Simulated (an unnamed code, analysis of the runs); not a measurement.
# Scatterers in a linear As chain, part 4 of 5

Which defect blocks the current most, and in which spin?

unnamed code; DFT PBE, plane waves, PAW; relaxation of a chain's period (the session's first sound run).

So far, transmission at the energy nearest the Fermi level, one spin: step 5 (the open system, 14 atoms) 0.00791; step 6 (transmission, 14 atoms) 2.57.

## Step 8: Relaxation of the scattering region, 15 atoms

This step: DFT PBE, plane waves, PAW; relaxation of a junction in a chain, ends held (unnamed code).

System of this step: linear As chain, H set into the chain. The cell holds 15 atoms: 14 As and 1 H. Cell: a = 7.500 Å, b = 7.500 Å, c = 33.215 Å, α = 90.0°, β = 90.0°, γ = 90.0°. Regions: held atoms, 7 atoms (7 As); free atoms, 8 atoms (7 As and 1 H). Vacuum lies along a and b. The structure's axis is c.

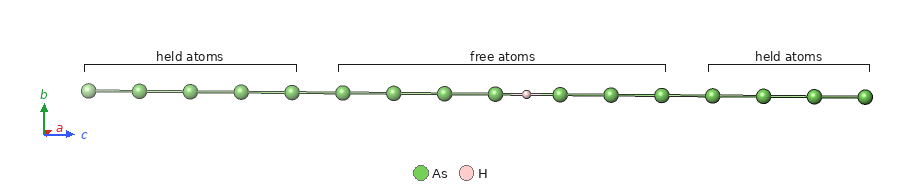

The cell of this step (arsenic green, hydrogen pink). Some periodic images of atoms are drawn too.

8 atoms at the defect are free to relax, while 7 stay where the perfect chain has them, so that the ends still repeat as a lead.

input.yaml

```yaml
crystal:
  lattice:
    - [7.5, 0.0, 0.0]
    - [0.0, 7.5, 0.0]
    - [0.0, 0.0, 33.2154665269]
  atoms:
    - { symbol: As, position: [0.5, 0.5, 0.0] }
    - { symbol: As, position: [0.5, 0.5, 0.070059588] }
    - { symbol: As, position: [0.5, 0.5, 0.140119176] }
    - { symbol: As, position: [0.5, 0.5, 0.210178764] }
    - { symbol: As, position: [0.5, 0.5, 0.280238351] }
    - { symbol: As, position: [0.5, 0.5, 0.350297939] }
    - { symbol: As, position: [0.5, 0.5, 0.420357527] }
    - { symbol: As, position: [0.5, 0.5, 0.490417115] }
    - { symbol: As, position: [0.5, 0.5, 0.579642473] }
    - { symbol: As, position: [0.5, 0.5, 0.649702061] }
    - { symbol: As, position: [0.5, 0.5, 0.719761649] }
    - { symbol: As, position: [0.5, 0.5, 0.789821236] }
    - { symbol: As, position: [0.5, 0.5, 0.859880824] }
    - { symbol: As, position: [0.5, 0.5, 0.929940412] }
    - { symbol: H, position: [0.5, 0.5, 0.533318815] }
kpoints:
  mp_grid: { grid: [1, 1, 2] }
scf:
  occupations: { method: fermi_dirac, width: 0.05 }
hamiltonian:
  xc: pbe
relax:
  constraints: [{ sites: [0, 1, 2, 3, 11, 12, 13] }]
  f_tol: 0.03
  max_steps: 40
```

Run with:

```sh
$ dft run input.yaml --threads 4 --pin off --max-ram 8192MiB --backend cpu --events-out ev --progress --plain --runs-dir out
```

Numbers of over 12 decimals in the logs are rounded to 6 here.

The log of the run:

```text
[...]
Crystal: 15 atoms, lattice volume = 1868.370 Å³
Basis set: ecut = 420 eV, 36583 PW (Γ), exchange–correlation on 108×108×450 points (8 copies of the dense FFT grid, shifted against one another)
Bands: 127, of which v1, the nominal top of the filled ones, is band 106 counted from 1 (105 counted from 0)
Symmetry: 8 space group operations
[...]
k-points: 2
[...]
SCF iter   1: F=—  HF=-67984.444871 eV  |F-HF|=—  |Δ(HF+E_count)|=         —  Δρ=4.72e-3  dr2=4.24e0  ethr=1.77e-3  ⟨swp⟩=6.0  Hψ=825  notcnv=0  defer=12
[...]
SCF iter   7: F=-67984.229769 eV  HF=-67984.229772 eV  |F-HF|=3.24e-6  |Δ(HF+E_count)|=   3.84e-6  Δρ=7.64e-6  dr2=3.64e-6  ethr=1.07e-8  ⟨swp⟩=4.0  Hψ=749  notcnv=0
SCF 1 converged in 7 iterations: F = -67984.229769 eV  dr2 = 3.64e-6
[...]
relax step   1: F+E_penalty+E_count = -67984.22976880 eV  Δ(F+E_penalty+E_count) = +0.000e0 eV  max|allowed force component| = 4.943e0 eV/Å  Δτ_max = 0.0000 Å  (7 SCF iters, dr2 threshold 2.25e-5 eV, accepted)
[...]
SCF iter   5: F=-67984.905791 eV  HF=-67984.905805 eV  |F-HF|=1.46e-5  |Δ(HF+E_count)|=   2.13e-6  Δρ=2.34e-5  dr2=2.26e-5  ethr=4.74e-8  ⟨swp⟩=3.0  Hψ=948  notcnv=0
SCF 2 converged in 5 iterations: F = -67984.905791 eV  dr2 = 2.26e-5
[...]
relax step   2: F+E_penalty+E_count = -67984.90579083 eV  Δ(F+E_penalty+E_count) = -6.760e-1 eV  max|allowed force component| = 2.244e0 eV/Å  Δτ_max = 0.1278 Å  (5 SCF iters, dr2 threshold 1.00e-4 eV, accepted)
[...]
SCF iter   6: F=-67985.035689 eV  HF=-67985.035695 eV  |F-HF|=6.70e-6  |Δ(HF+E_count)|=   2.19e-5  Δρ=2.71e-5  dr2=1.52e-5  ethr=4.74e-8  ⟨swp⟩=3.0  Hψ=925  notcnv=0
SCF 3 converged in 6 iterations: F = -67985.035689 eV  dr2 = 1.52e-5
[...]
relax step   3: F+E_penalty+E_count = -67985.03568869 eV  Δ(F+E_penalty+E_count) = -1.299e-1 eV  max|allowed force component| = 1.561e0 eV/Å  Δτ_max = 0.1668 Å  (6 SCF iters, dr2 threshold 1.00e-4 eV, accepted)
[...]
relax step   4: F+E_penalty+E_count = -67985.12471098 eV  Δ(F+E_penalty+E_count) = -8.902e-2 eV  max|allowed force component| = 4.279e-1 eV/Å  Δτ_max = 0.0554 Å  (5 SCF iters, dr2 threshold 1.00e-4 eV, accepted)
[...]
relax step   5: F+E_penalty+E_count = -67985.13298456 eV  Δ(F+E_penalty+E_count) = -8.274e-3 eV  max|allowed force component| = 1.686e-2 eV/Å  Δτ_max = 0.0194 Å  (4 SCF iters, dr2 threshold 1.38e-5 eV, accepted)
[...]
SCF iter   4: F=-67985.132986 eV  HF=-67985.132986 eV  |F-HF|=8.83e-9  |Δ(HF+E_count)|=   8.35e-9  Δρ=6.12e-7  dr2=1.50e-8  ethr=4.74e-11  ⟨swp⟩=4.0  Hψ=895  notcnv=0
SCF 6 converged in 4 iterations: F = -67985.132986 eV  dr2 = 1.50e-8
relax step   6: F+E_penalty+E_count = -67985.13298576 eV  Δ(F+E_penalty+E_count) = -1.199e-6 eV  max|allowed force component| = 1.691e-2 eV/Å  Δτ_max = 0.0000 Å  (4 SCF iters, accepted)
SCF converged after 4 iterations
Free energy (F): -67985.132986 eV
[...]
Internal energy: -67985.086982 eV  (E = F + TS)
E sigma→0 (E₀):  -67985.109984 eV
Entropy (-TS):   -0.046004 eV (-3.067 meV/atom)
Fermi energy:    -2.629357 eV
[...]
--- Forces (eV/Å), atoms counted from 1 ---
  atom   1  As     0.00000000     0.00000000    -0.64113497
  atom   2  As    -0.00000000     0.00000000     0.68293315
  atom   3  As    -0.00000000     0.00000000    -0.83183992
  atom   4  As     0.00000000     0.00000000    -0.18087121
  atom   5  As     0.00000000     0.00000000     0.00228827
  atom   6  As     0.00000000     0.00000000    -0.01533690
  atom   7  As    -0.00000000     0.00000000     0.01115632
  atom   8  As     0.00000000     0.00000000    -0.01690683
  atom   9  As    -0.00000000     0.00000000     0.00636163
  atom  10  As     0.00000000     0.00000000     0.01071485
  atom  11  As    -0.00000000     0.00000000    -0.00925435
  atom  12  As     0.00000000     0.00000000     0.57254079
  atom  13  As     0.00000000     0.00000000    -0.17465947
  atom  14  As     0.00000000     0.00000000     0.56875123
  atom  15  H     -0.00000000     0.00000000     0.01521143
  max |Σ_I F_I| component: 4.60e-5 eV/Å
--- Relaxed structure (6 steps of the walk, 6 accepted, 0 SCFs on fresh bases) ---
  F+E_penalty+E_count = -67985.13298576 eV   max|allowed force component| = 1.691e-2 eV/Å
  atoms:
    - { symbol: As, position: [0.5, 0.5, 0.0] }
    - { symbol: As, position: [0.5, 0.5, 0.070060] }
    - { symbol: As, position: [0.5, 0.5, 0.140119] }
    - { symbol: As, position: [0.5, 0.5, 0.210178764] }
    - { symbol: As, position: [0.5, 0.5, 0.278006] }
    - { symbol: As, position: [0.5, 0.5, 0.345836] }
    - { symbol: As, position: [0.5, 0.5, 0.417248] }
    - { symbol: As, position: [0.5, 0.5, 0.482630] }
    - { symbol: As, position: [0.5, 0.5, 0.584950] }
    - { symbol: As, position: [0.5, 0.5, 0.650303] }
    - { symbol: As, position: [0.5, 0.5, 0.722594] }
    - { symbol: As, position: [0.5, 0.5, 0.789821236] }
    - { symbol: As, position: [0.5, 0.5, 0.859880824] }
    - { symbol: As, position: [0.5, 0.5, 0.929940412] }
    - { symbol: H, position: [0.5, 0.5, 0.533761] }
```

Wall time 26 s (4 threads of Arm Neoverse V2, shared host); peak memory 2.5 GiB.

The steps of the relaxation:

| step | energy less that of the first step (eV) | largest force component (eV/Å) |
| --- | --- | --- |
| 1 | 0.0000 | 4.9435 |
| 2 | -0.6760 | 2.2445 |
| 3 | -0.8059 | 1.5609 |
| 4 | -0.8949 | 0.4279 |
| 5 | -0.9032 | 0.0169 |
| 6 | -0.9032 | 0.0169 |

Forces are held to the 8 operations that the run works with; a distortion that breaks them can't arise in this run.

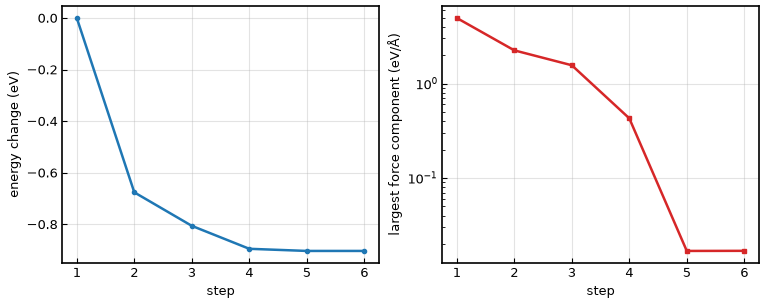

Energy and largest force along the relaxation.

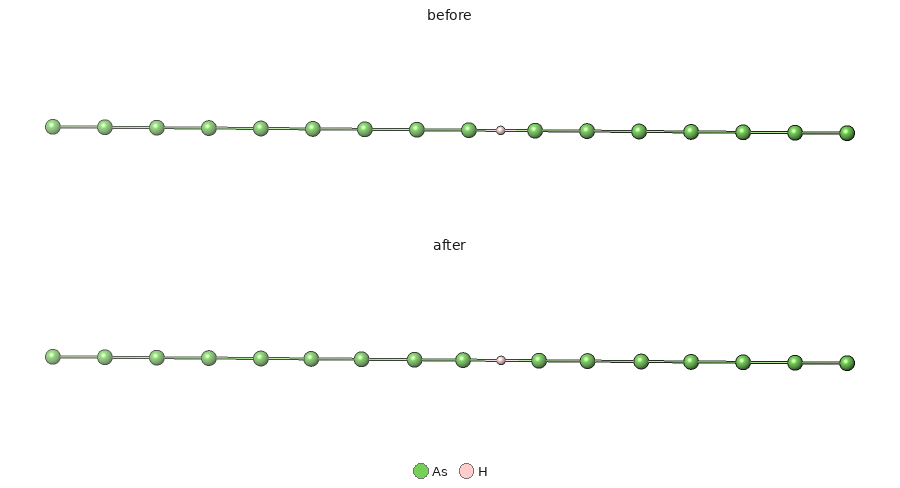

The structure before and after the relaxation, drawn at the same scale.

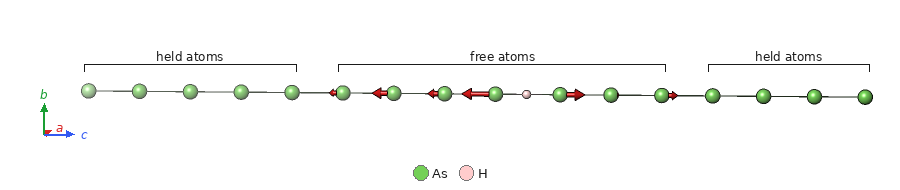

Displacements in the relaxation, exaggerated; the longest in the cell stands for 0.26 Å. Some periodic images of atoms are drawn too.

The atoms that moved most (Å):

| atom | dx | dy | dz | length |
| --- | --- | --- | --- | --- |
| As8 | 0.000 | 0.000 | -0.259 | 0.259 |
| As9 | 0.000 | 0.000 | 0.176 | 0.176 |
| As6 | 0.000 | 0.000 | -0.148 | 0.148 |
| As7 | 0.000 | 0.000 | -0.103 | 0.103 |
| As11 | 0.000 | 0.000 | 0.094 | 0.094 |
| As5 | 0.000 | 0.000 | -0.074 | 0.074 |
| As10 | 0.000 | 0.000 | 0.020 | 0.020 |
| H15 | 0.000 | 0.000 | 0.015 | 0.015 |

Final coordinates:

```cif
data_structure
_symmetry_space_group_name_H-M 'P 1'
_symmetry_Int_Tables_number 1
_cell_length_a 7.5000
_cell_length_b 7.5000
_cell_length_c 33.2155
_cell_angle_alpha 90.000
_cell_angle_beta 90.000
_cell_angle_gamma 90.000
_cell_volume 1868.37
loop_
_atom_site_label
_atom_site_type_symbol
_atom_site_fract_x
_atom_site_fract_y
_atom_site_fract_z
_atom_site_occupancy
As1 As 0.50000 0.50000 0.00000 1
As2 As 0.50000 0.50000 0.07006 1
As3 As 0.50000 0.50000 0.14012 1
As4 As 0.50000 0.50000 0.21018 1
As5 As 0.50000 0.50000 0.27801 1
As6 As 0.50000 0.50000 0.34584 1
As7 As 0.50000 0.50000 0.41725 1
As8 As 0.50000 0.50000 0.48263 1
As9 As 0.50000 0.50000 0.58495 1
As10 As 0.50000 0.50000 0.65030 1
As11 As 0.50000 0.50000 0.72259 1
As12 As 0.50000 0.50000 0.78982 1
As13 As 0.50000 0.50000 0.85988 1
As14 As 0.50000 0.50000 0.92994 1
H15 H 0.50000 0.50000 0.53376 1
```

Numbers from this step:

| Item | Value |
| --- | --- |
| energy at zero smearing | -67985.1100 eV |

The largest force component on a free atom ends at 0.017 eV/Å, under the limit of 0.03. H ends nearest to As at 1.70 Å and As at 1.70 Å.

## Step 9: The open system, 15 atoms

This step: DFT PBE, plane waves, PAW; transmission of a junction in a chain (unnamed code).

The transmission is computed for this geometry in the same way.

input.yaml

```yaml
crystal:
  lattice:
    - [7.5, 0.0, 0.0]
    - [0.0, 7.5, 0.0]
    - [0.0, 0.0, 33.2154665269]
  atoms:
    - { symbol: As, position: [0.5, 0.5, 0.0] }
    - { symbol: As, position: [0.5, 0.5, 0.070059588] }
    - { symbol: As, position: [0.5, 0.5, 0.140119176] }
    - { symbol: As, position: [0.5, 0.5, 0.210178764] }
    - { symbol: As, position: [0.5, 0.5, 0.2780057826] }
    - { symbol: As, position: [0.5, 0.5, 0.3458356883] }
    - { symbol: As, position: [0.5, 0.5, 0.4172484649] }
    - { symbol: As, position: [0.5, 0.5, 0.4826299005] }
    - { symbol: As, position: [0.5, 0.5, 0.5849504207] }
    - { symbol: As, position: [0.5, 0.5, 0.6503031818] }
    - { symbol: As, position: [0.5, 0.5, 0.7225942314] }
    - { symbol: As, position: [0.5, 0.5, 0.789821236] }
    - { symbol: As, position: [0.5, 0.5, 0.859880824] }
    - { symbol: As, position: [0.5, 0.5, 0.929940412] }
    - { symbol: H, position: [0.5, 0.5, 0.5337608411] }
kpoints:
  mp_grid: { grid: [1, 1, 4] }
scf:
  occupations: { method: fermi_dirac, width: 0.05 }
hamiltonian:
  xc: pbe
output:
  transmission:
    e_range: [-2, 2]
    de: 0.035
    kmesh: [1, 1]
    reduced_basis: true
    leads: [[13, 0]]
  dos: { projected: true, e_range: [-4, 3] }
  write_potential: true
  write_density: true
  volumetric_format: npy
```

The log of the run:

```text
[...]
Crystal: 15 atoms, lattice volume = 1868.370 Å³
Basis set: ecut = 420 eV, 36583 PW (Γ)
Bands: 127, of which v1, the nominal top of the filled ones, is band 106 counted from 1 (105 counted from 0)
Symmetry: 8 space group operations
[...]
k-points: 3 of 4 (time reversal used)
[...]
SCF iter   1: F=—  HF=-67985.300216 eV  |F-HF|=—  |Δ(HF+E_count)|=         —  Δρ=3.64e-3  dr2=2.99e0  ethr=1.77e-3  ⟨swp⟩=5.7  Hψ=1252  notcnv=0  defer=10
[...]
SCF iter   9: F=-67985.127653 eV  HF=-67985.127653 eV  |F-HF|=1.16e-8  |Δ(HF+E_count)|=   7.08e-8  Δρ=7.37e-7  dr2=3.05e-8  ethr=4.74e-11  ⟨swp⟩=12.0  Hψ=1348  notcnv=0
SCF 1 converged in 9 iterations: F = -67985.127653 eV  dr2 = 3.05e-8
[...]
transmission: 42 of 252 steps passed
transmission: 84 of 252 steps passed
[...]
transmission: 252 of 252 steps passed
[...]
SCF converged after 9 iterations
Free energy (F): -67985.127653 eV
[...]
Internal energy: -67985.060223 eV  (E = F + TS)
E sigma→0 (E₀):  -67985.093938 eV
Entropy (-TS):   -0.067430 eV (-4.495 meV/atom)
Fermi energy:    -2.544467 eV
[...]
--- Band table (eV) ---
  k-point 0: bands = [... 102 lower, -3.4657, -2.8533, -2.8533, -2.5081, -2.5081, -1.8233, -1.7625, -1.7625, ... 17 higher]
  k-point 1: bands = [... 102 lower, -3.4299, -2.9184, -2.9184, -2.4207, -2.4207, -2.3250, -1.8887, -1.8887, ... 17 higher]
  k-point 2: bands = [... 102 lower, -3.1339, -2.9758, -2.9758, -2.8183, -2.3242, -2.3242, -2.0030, -2.0030, ... 17 higher]
--- Transmission ---
  basis      : 497 plane waves across, 42 finite elements along
  points     : 1, standing for a mesh of 1 x 1
[...]
filled         : 48.9 meV over the level at which it is neutral
    channels       : 3.000000e0 a spin
[...]
junction   : crystal 0 to crystal 0, 0.47 to 31.35 Å
    transmission   : 1.328283e0 a spin
[...]
conductance    : 1.8321e14 S/m² at 300 K (1.8325e14 on every other energy)
[...]
resistance     : 3.0382e-3 Ω µm² beyond half of each lead's own
```

Elapsed: 38 s, on 4 threads; peak memory 2.8 GiB; 2.4 min of CPU time.

Numbers from this step:

| Item | Value |
| --- | --- |
| energy at zero smearing | -67985.0939 eV |
| transmission at the energy nearest the Fermi level, one spin | 1.328 |
| step of the lead's Hamiltonian | 61.6 meV |
| conductance of the junction | 1.330 G₀ |

Transmission, one spin against energy, zero at the Fermi level:

| energy (eV) | transmission, one spin |
| --- | --- |
| -2.0000 | 1.56 |
| -1.7550 | 1.24 |
| -1.5100 | 1.07 |
| -1.2650 | 1.02 |
| -0.9850 | 1.01 |
| -0.7400 | 1.02 |
| -0.4950 | 1.09 |
| -0.2500 | 1.21 |
| -0.0050 | 1.33 |
| 0.2400 | 1.43 |
| 0.4850 | 1.57 |
| 0.7650 | 1.77 |
| 1.0100 | 1.88 |
| 1.0450 | 1.88 |
| 1.2550 | 1.79 |
| 1.5000 | 1.59 |
| 1.7450 | 1.45 |

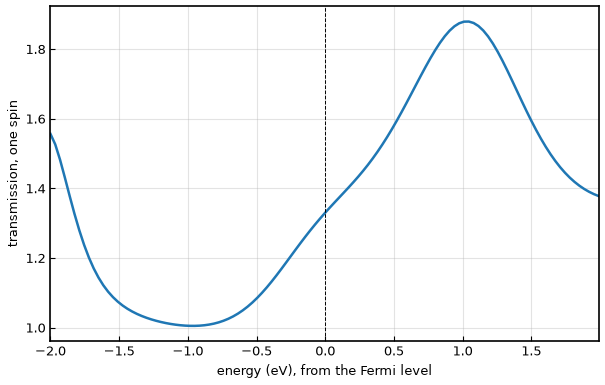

Transmission, one spin against energy.

The open channels of the lead, one spin stays at 3 for energy from -2 to 1.99 eV.

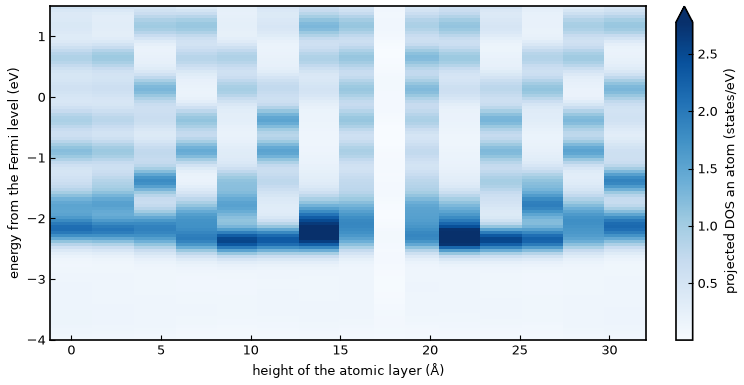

Projected DOS an atom over height of the atomic layer and energy from the Fermi level. Layers: As As As As As As As As H As As As As As As (hydrogen named only where alone); broadened by a Gaussian of 0.15 eV, since few k-points sample the long cell.

The conductance is 1.33 G₀, with 3 channels a spin open in the lead. The lead's Hamiltonian steps by 61.6 meV, which the program calls too much for a lead.

## Step 10: Landauer integrals, 15 atoms

This step: Landauer integrals over the computed T(E), interpolated linearly between its energies (analysis of the runs above).

Numbers from this step:

- conductance at 300 K, interpolated from T(E): 1.330 G₀
- thermopower at 300 K: -2.460 μV/K
- Lorenz number over L0: 0.9982

T(E) held rigid; rough near sharp steps of T(E). The conductance at 300 K by shift of the leads' level:

| shift of the leads' level (eV) | conductance at 300 K (G₀) |
| --- | --- |
| -1.6 | 1.12 |
| -1.4 | 1.05 |
| -1.2 | 1.02 |
| -1.0 | 1.01 |
| -0.8 | 1.01 |
| -0.6 | 1.05 |
| -0.4 | 1.13 |
| -0.2 | 1.23 |
| 0.0 | 1.33 |
| 0.2 | 1.42 |
| 0.4 | 1.52 |
| 0.6 | 1.65 |
| 0.8 | 1.80 |
| 1.0 | 1.87 |
| 1.2 | 1.83 |
| 1.4 | 1.68 |
| 1.6 | 1.52 |

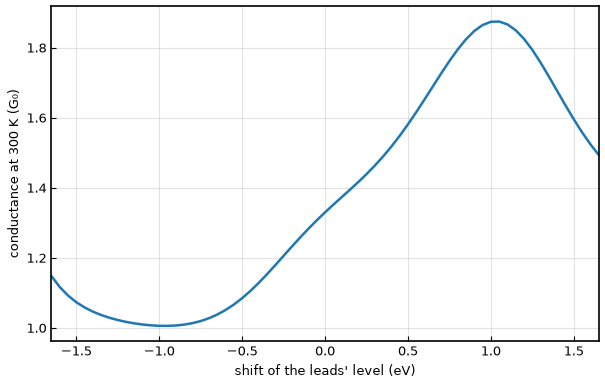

Conductance at 300 K, plotted against shift of the leads' level.

T(E) held rigid; rough near sharp steps of T(E). Thermopower at 300 K against shift of the leads' level:

| shift of the leads' level (eV) | thermopower at 300 K (μV/K) |
| --- | --- |
| -1.50 | 2.32 |
| -1.25 | 0.842 |
| -1.00 | 0.110 |
| -0.75 | -1.02 |
| -0.50 | -2.63 |
| -0.25 | -3.22 |
| 0.00 | -2.46 |
| 0.25 | -2.39 |
| 0.50 | -3.13 |
| 0.75 | -2.85 |
| 1.00 | -0.388 |
| 1.25 | 2.77 |
| 1.50 | 3.52 |

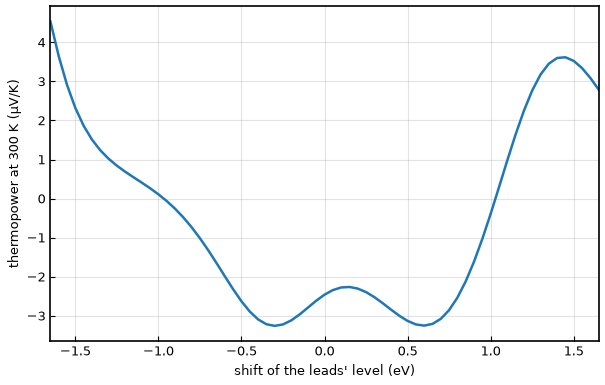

Thermopower at 300 K, plotted against shift of the leads' level.

The two levels move by half the bias each and T(E) is held rigid. Table of current from the zero-bias T(E) by bias:

| bias (V) | current from the zero-bias T(E) (μA) |
| --- | --- |
| 0.000 | 0 |
| 0.100 | 10.3 |
| 0.200 | 20.6 |
| 0.300 | 30.9 |
| 0.400 | 41.2 |
| 0.500 | 51.4 |
| 0.600 | 61.7 |
| 0.700 | 71.9 |
| 0.800 | 82.1 |
| 0.900 | 92.4 |
| 1.000 | 103 |
| 1.100 | 113 |
| 1.200 | 124 |
| 1.300 | 134 |
| 1.400 | 145 |
| 1.500 | 155 |
| 1.600 | 166 |
| 1.700 | 177 |
| 1.800 | 188 |
| 1.900 | 199 |
| 2.000 | 210 |

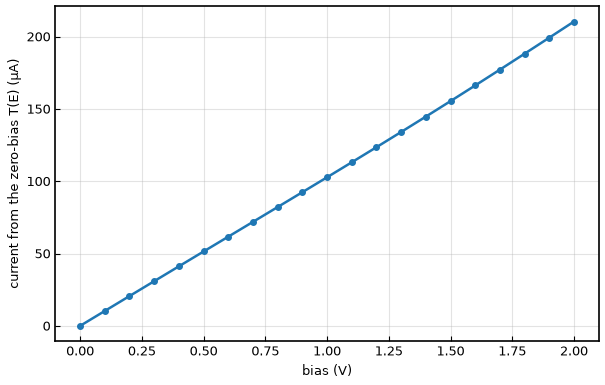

Current from the zero-bias T(E), plotted against bias.

The thermopower is -2.46 μV/K. The Lorenz ratio is 1.00, where the Wiedemann-Franz law gives 1. Moving the level by up to 0.1 eV either way gives -2.8 to -2.3 μV/K.

(Part 4 of 5 ends here.)

[Logs are printed without paths, hosts, clocks, repeated set-up lines and the standing remarks that a program may print on its own settings, such as how far it seeks lower states.]

[Hosts, paths, dates, database ids (printed as entryN), source tags and the programs' standing remarks are cut or masked in the printed files.]
